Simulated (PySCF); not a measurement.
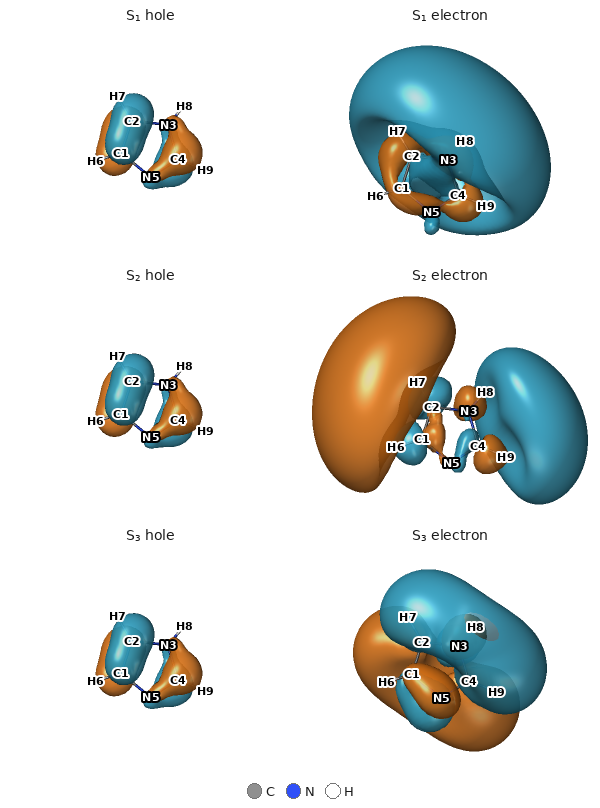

*C$_{3}$H$_{4}$N$_{2}$, SMILES `c1c[nH]cn1`. Leading natural transition orbitals (TDA singlet states).*

Method: CAM-B3LYP/6-31+G*; geometry: GFN2-xTB; program: PySCF. No frequency check shows the geometry to be a minimum.

The calculation's input:

```python
import numpy as np
from pyscf import gto, scf, dft, tdscf
from pyscf.scf import atom_ks, atom_hf
from scipy.linalg import block_diag

def solve(mol, dm0=None, hcore=None):
    mf = (dft.UKS if mol.spin else dft.RKS)(mol, xc='camb3lyp')
    mf.grids.level = 3
    mf = mf.density_fit(auxbasis='def2-universal-jkfit')
    mf.conv_tol, mf.max_cycle = 1e-8, 80
    if hcore is not None:
        mf.get_hcore = lambda *args: hcore
    mf.kernel(dm0)
    if not mf.converged:
        mf = mf.newton().run(mf.mo_coeff, mf.mo_occ, max_cycle=30)
    assert mf.converged, 'SCF not converged'
    return mf

mol = gto.M(atom='''
C      1.15910     0.12079     0.00000
C      0.45674    -1.04883     0.00000
N     -0.86110    -0.68664     0.00000
C     -0.89126     0.66809     0.00000
N      0.30579     1.17808     0.00000
H      2.21971     0.27022     0.00000
H      0.76993    -2.07229     0.00000
H     -1.64914    -1.31300     0.00000
H     -1.80082     1.23467     0.00000
''', basis='6-31+g*', charge=0, spin=0, verbose=4)
mf = solve(mol)
td = mf.TDA()
td.nstates, td.singlet, td.conv_tol = 6, True, 1e-5
td.kernel()
td.analyze()
x, y = np.array([p[0] for p in td.xy]), np.array([p[1] + 0 * p[0] for p in td.xy])
f, mu = td.oscillator_strength(), td.transition_dipole()
nto = [td.get_nto(state=i + 1, verbose=4) for i in range(len(td.e))]
# spherically averaged free atoms, for the promolecule
atm = atom_ks.get_atm_nrks(mol, xc='camb3lyp')
pro = block_diag(*[(atm[a[0]][2] * atm[a[0]][3]) @ atm[a[0]][2].T for a in mol._atom])
np.savez('result.npz', e=td.e, f=f, ok=td.converged, w=[n[0] for n in nto], nto=[n[1] for n in nto], x=x, y=y, c=mf.mo_coeff, occ=mf.mo_occ, eps=mf.mo_energy, pro=pro, mu=mu)
```

Run with:

```sh
OMP_NUM_THREADS=1 python input.py
```

The run took 2.4 min on 1 thread of Arm Neoverse V2, on a shared host, peak memory 0.57 GiB.

> Give the energy and character of each state.

By state:
- S₁: 5.76 eV (215 nm), f = 0.001 (very weak), π → diffuse (Rydberg-like) orbital; the leading pair carries 100 %; hole on C2 (31 %), C1 (25 %) and C4 (23 %), electron on H8 (24 %), C2 (22 %) and N3 (18 %) (atom shares of so diffuse an orbital are rough); their centroids lie 2.0 Å apart.
- S₂: 6.65 eV (187 nm), f = 0.031, π → diffuse (Rydberg-like) orbital; the leading pair carries 99 %; hole on C2 (32 %), C1 (26 %) and C4 (21 %), electron on C2 (27 %), H7 (17 %) and C1 (17 %) (atom shares of so diffuse an orbital are rough); their centroids lie 1.2 Å apart; S₃ lies within 0.1 eV of it.
- S₃: 6.66 eV (186 nm), f = 0.199 (bright), π → π*; the leading pair carries 96 %; hole on C2 (31 %), C1 (25 %) and C4 (21 %), electron on C4 (31 %), C2 (19 %) and N3 (16 %); their centroids lie 0.7 Å apart; S₂ lies within 0.1 eV of it.
